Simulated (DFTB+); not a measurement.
**Run report: GeSi₃H₈O, single-point calculation**

- system: GeSi₃H₈O
- method: GFN1-xTB, R-SCC, dispersion built in (DFTB+ 25.1)

The geometry comes from this level: GFN2-xTB.

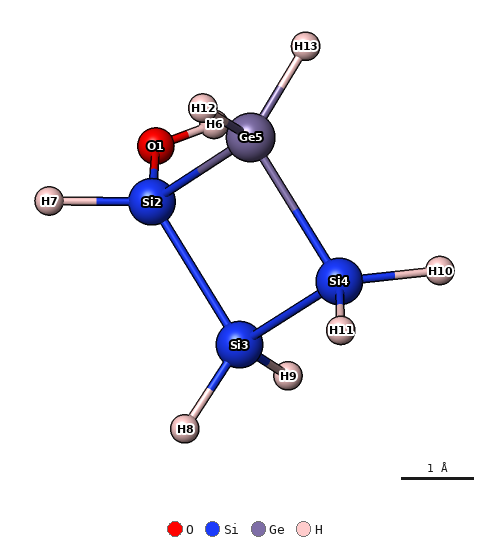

Fig. 1: The structure as given in the input (ball-and-stick view, seen at a tilt; atoms are numbered from 1 in the order of the input). Sticks mark near contacts.

**Input (dftb_in.hsd)**
```
Geometry = xyzFormat {
  <<< "mol.xyz"
}

Hamiltonian = xTB {
  Method = "GFN1-xTB"
  Charge = 0
  SCCTolerance = 0.0001
}

Options = {
  WriteResultsTag = Yes
}

ParserOptions = {
  ParserVersion = 14
}
```

**File mol.xyz**
```
13

O     -0.646520     2.502950     0.860350
Si    -0.115710     0.981790     1.143540
Si    -1.498250    -0.749270     0.327070
Si     0.202690    -1.495700    -1.127310
Ge     1.634550     0.214020    -0.294880
H     -0.797410     2.835070    -0.018870
H      0.163600     1.115650     2.570720
H     -1.928690    -1.734050     1.330550
H     -2.758690    -0.351090    -0.325560
H     -0.087170    -1.392240    -2.563680
H      0.687620    -2.867320    -0.944100
H      2.926730    -0.248240     0.356400
H      2.217270     1.188430    -1.314220
```

Run on 1 thread of AMD EPYC (Zen 3), 32 GiB of memory available, shared host.

Run as:
```bash
dftb+ > output.log
```

**The program's output**
```
|  DFTB+ development version (commit: a23bfb2)

Reading input file 'dftb_in.hsd'
Parser version: 14

--------------------------------------------------------------------------------

Processed input in HSD format written to 'dftb_pin.hsd'

Starting initialization...
--------------------------------------------------------------------------------
OpenMP threads:              1
Chosen random seed:          641826422
Current stacksize:           unlimited
Mode:                        Static calculation
Self consistent charges:     Yes
SCC-tolerance:                 0.100000E-03
Max. scc iterations:                    100
Shell resolved Hubbard:      Yes
Spin polarisation:           No
Nr. of up electrons:            15.000000
Nr. of down electrons:          15.000000
Periodic boundaries:         No
Electronic solver:           Relatively robust
Mixer:                       Broyden mixer
Mixing parameter:                  0.200000
Nr. of chrg. vec. in memory:            100
Max. SCC-cycles:                        100
tblite library version:      0.3.0
-> parametrization:          GFN1-xTB
-> repulsion:                Yes
-> dispersion:               Yes
-> halogen bonding:          Yes
-> electrostatics:           Yes
   -> isotropic:             Yes
   -> anisotropic:           No
   -> third-order:           Yes
Electronic temperature:              0.950045E-03 H      0.258520E-01 eV
Initial charges:             Set automatically (system chrg:   0.000E+00)
Included shells:             O:  s, p
                            Si:  s, p, d
                            Ge:  s, p, d
                             H:  s, s2
Extra options:
                             Mulliken analysis

--------------------------------------------------------------------------------

***  Geometry step: 0

 iSCC Total electronic   Diff electronic      SCC error
    1   -0.16151178E+02    0.00000000E+00    0.12179660E+01
    2   -0.16339166E+02   -0.16151178E+02    0.82511467E+00
    3   -0.16377176E+02   -0.18798811E+00    0.40721441E+00
    4   -0.16375206E+02   -0.38010275E-01    0.20696745E+00
    5   -0.16380353E+02    0.19697643E-02    0.31453198E-01
    6   -0.16380704E+02   -0.51467543E-02    0.18034810E-01
    7   -0.16380781E+02   -0.35100880E-03    0.14712005E-01
    8   -0.16380810E+02   -0.76892191E-04    0.75258098E-02
    9   -0.16380811E+02   -0.29113924E-04    0.50527822E-02
   10   -0.16380811E+02   -0.86577300E-06    0.30307940E-02
   11   -0.16380812E+02   -0.50818205E-06    0.14503237E-02
   12   -0.16380812E+02   -0.85125092E-06    0.41539067E-03
   13   -0.16380812E+02   -0.99347204E-07    0.12961738E-03
   14   -0.16380812E+02   -0.14419992E-07    0.47243644E-04

Total Energy:                      -16.2661950077 H         -442.6257 eV
Extrapolated to 0K:                -16.2661950077 H         -442.6257 eV
Total Mermin free energy:          -16.2661950077 H         -442.6257 eV
Force related energy:              -16.2661950077 H         -442.6257 eV

--------------------------------------------------------------------------------
--------------------------------------------------------------------------------
SCC                                    +       0.03 ( 78.9%)       0.04 ( 84.4%)
--------------------------------------------------------------------------------
Missing                                +       0.01 ( 21.1%)       0.01 ( 15.6%)
Total                                  =       0.03 (100.0%)       0.05 (100.0%)
--------------------------------------------------------------------------------
```

**File detailed.out**
```
Fermi distribution function

Calculation with static geometry

********************************************************************************
 iSCC Total electronic   Diff electronic      SCC error
   14   -0.16380812E+02   -0.14419992E-07    0.47243644E-04
********************************************************************************

 Total charge:    -0.00000000

 Atomic gross charges (e)
 Atom           Charge
    1      -0.49139432
    2       0.33670952
    3       0.10962308
    4       0.15976825
    5      -0.24652722
    6       0.37891475
    7      -0.02675059
    8      -0.05759381
    9      -0.05726844
   10      -0.04191460
   11      -0.03805954
   12      -0.01220145
   13      -0.01330562

Nr. of electrons (up):     30.00000000
Atom populations (up)
 Atom       Population
    1       6.49139432
    2       3.66329048
    3       3.89037692
    4       3.84023175
    5       4.24652722
    6       0.62108525
    7       1.02675059
    8       1.05759381
    9       1.05726844
   10       1.04191460
   11       1.03805954
   12       1.01220145
   13       1.01330562

l-shell populations (up)
 Atom Sh.   l       Population
    1   1   0       1.65318645
    1   2   1       4.83820787
    2   1   0       1.24090642
    2   2   1       1.69194331
    2   3   2       0.73044076
    3   1   0       1.36688647
    3   2   1       2.10116926
    3   3   2       0.42232119
    4   1   0       1.37746679
    4   2   1       2.03754255
    4   3   2       0.42522241
    5   1   0       1.46117482
    5   2   1       2.51119557
    5   3   2       0.27415683
    6   1   0       0.59660664
    6   2   0       0.02447861
    7   1   0       1.02970732
    7   2   0      -0.00295673
    8   1   0       1.06117205
    8   2   0      -0.00357824
    9   1   0       1.06087922
    9   2   0      -0.00361078
   10   1   0       1.04482987
   10   2   0      -0.00291528
   11   1   0       1.04103725
   11   2   0      -0.00297771
   12   1   0       1.01335905
   12   2   0      -0.00115760
   13   1   0       1.01435752
   13   2   0      -0.00105190

Orbital populations (up)
 Atom Sh.   l   m       Population  Label
    1   1   0   0       1.65318645  s
    1   2   1  -1       1.63768208  p_y
    1   2   1   0       1.46539122  p_z
    1   2   1   1       1.73513457  p_x
    2   1   0   0       1.24090642  s
    2   2   1  -1       0.44707788  p_y
    2   2   1   0       0.62056462  p_z
    2   2   1   1       0.62430081  p_x
    2   3   2  -2       0.16972618  d_xy
    2   3   2  -1       0.06511634  d_yz
    2   3   2   0       0.10828137  d_z2
    2   3   2   1       0.17180646  d_xz
    2   3   2   2       0.21551040  d_x2-y2
    3   1   0   0       1.36688647  s
    3   2   1  -1       0.72191529  p_y
    3   2   1   0       0.68833903  p_z
    3   2   1   1       0.69091494  p_x
    3   3   2  -2       0.03974830  d_xy
    3   3   2  -1       0.10152758  d_yz
    3   3   2   0       0.11601344  d_z2
    3   3   2   1       0.08312669  d_xz
    3   3   2   2       0.08190518  d_x2-y2
    4   1   0   0       1.37746679  s
    4   2   1  -1       0.64068868  p_y
    4   2   1   0       0.66317746  p_z
    4   2   1   1       0.73367641  p_x
    4   3   2  -2       0.14759028  d_xy
    4   3   2  -1       0.05956824  d_yz
    4   3   2   0       0.02863090  d_z2
    4   3   2   1       0.10467448  d_xz
    4   3   2   2       0.08475851  d_x2-y2
    5   1   0   0       1.46117482  s
    5   2   1  -1       0.86495592  p_y
    5   2   1   0       0.84759603  p_z
    5   2   1   1       0.79864362  p_x
    5   3   2  -2       0.04006112  d_xy
    5   3   2  -1       0.07062455  d_yz
    5   3   2   0       0.06091313  d_z2
    5   3   2   1       0.07177490  d_xz
    5   3   2   2       0.03078313  d_x2-y2
    6   1   0   0       0.59660664  s
    6   2   0   0       0.02447861  s2
    7   1   0   0       1.02970732  s
    7   2   0   0      -0.00295673  s2
    8   1   0   0       1.06117205  s
    8   2   0   0      -0.00357824  s2
    9   1   0   0       1.06087922  s
    9   2   0   0      -0.00361078  s2
   10   1   0   0       1.04482987  s
   10   2   0   0      -0.00291528  s2
   11   1   0   0       1.04103725  s
   11   2   0   0      -0.00297771  s2
   12   1   0   0       1.01335905  s
   12   2   0   0      -0.00115760  s2
   13   1   0   0       1.01435752  s
   13   2   0   0      -0.00105190  s2

Fermi level:                        -0.3563613276 H           -9.6971 eV
Band energy:                       -16.5891346186 H         -451.4133 eV
TS:                                  0.0000000000 H            0.0000 eV
Band free energy (E-TS):           -16.5891346186 H         -451.4133 eV
Extrapolated E(0K):                -16.5891346186 H         -451.4133 eV
Input / Output electrons (q):     30.0000000000     30.0000000000

Energy H0:                         -16.4347932332 H         -447.2135 eV
Energy SCC:                          0.0539807962 H            1.4689 eV
Total Electronic energy:           -16.3808124370 H         -445.7446 eV
Repulsive energy:                    0.1206970945 H            3.2843 eV
Halogen correction energy:           0.0000000000 H            0.0000 eV
Total energy:                      -16.2661950077 H         -442.6257 eV
Extrapolated to 0:                 -16.2661950077 H         -442.6257 eV
Total Mermin free energy:          -16.2661950077 H         -442.6257 eV
Force related energy:              -16.2661950077 H         -442.6257 eV

Non-constrained calculation

SCC converged

Dipole moment:   -0.71001166    0.30904734   -0.43202862 au
Dipole moment:   -1.80466977    0.78552004   -1.09810730 Debye
```

**File band.out**
```
 KPT            1  SPIN            1  KWEIGHT    1.0000000000000000
     1    -21.7684  2.00000
     2    -18.5753  2.00000
     3    -17.9264  2.00000
     4    -17.3865  2.00000
     5    -16.8784  2.00000
     6    -16.0243  2.00000
     7    -15.6486  2.00000
     8    -14.6983  2.00000
     9    -13.4928  2.00000
    10    -13.3325  2.00000
    11    -12.9707  2.00000
    12    -12.9615  2.00000
    13    -11.6768  2.00000
    14    -11.6154  2.00000
    15    -10.7508  2.00000
    16     -8.6434  0.00000
    17     -7.3171  0.00000
    18     -7.0341  0.00000
    19     -6.7148  0.00000
    20     -6.3713  0.00000
    21     -5.8558  0.00000
    22     -5.4534  0.00000
    23     -4.9572  0.00000
    24     -4.5197  0.00000
    25     -4.0225  0.00000
    26     -3.8756  0.00000
    27     -2.9747  0.00000
    28     -2.8106  0.00000
    29     -2.6783  0.00000
    30     -2.3873  0.00000
    31     -2.2701  0.00000
    32     -2.1361  0.00000
    33     -2.1060  0.00000
    34     -1.9027  0.00000
    35     -1.4739  0.00000
    36     -0.5594  0.00000
    37      0.7128  0.00000
    38      1.2590  0.00000
    39      1.9634  0.00000
    40      2.8679  0.00000
    41      3.2723  0.00000
    42      4.0098  0.00000
    43      6.4792  0.00000
    44      9.0839  0.00000
    45     10.6138  0.00000
    46     13.3922  0.00000
    47     17.7450  0.00000
    48     21.1725  0.00000
    49     22.4592  0.00000
    50     25.9188  0.00000
    51     31.1723  0.00000
    52     32.5907  0.00000
    53     34.2159  0.00000
    54     44.4592  0.00000
    55     44.8957  0.00000
    56     54.0944  0.00000
```

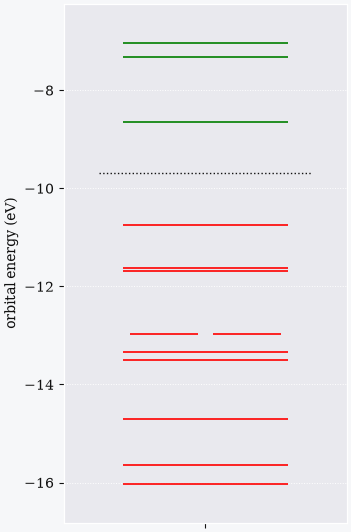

Fig. 2: Orbital energies near the frontier; the dotted line parts filled from empty levels, and levels within 0.02 eV of each other stand side by side. Highest filled −10.75 eV, lowest empty −8.64 eV, 2.11 eV apart.

**Summary**

| quantity | value |
| --- | --- |
| outcome | converged |
| Mermin free energy | −16.266195 hartree |
| basis functions | 56 |
| HOMO | −10.75 eV |
| LUMO | −8.64 eV |
| dipole moment | 2.25 D |
| peak memory | 0.071 GiB |

**Notes**

Settings noted for this run: scf_conv.

Cost: the DFTB+ run behind this (13 atoms in its input) took 0.1 s of wall time on one thread of AMD EPYC 7R43 (Zen 3). The machine was shared with other jobs, which can slow a run.
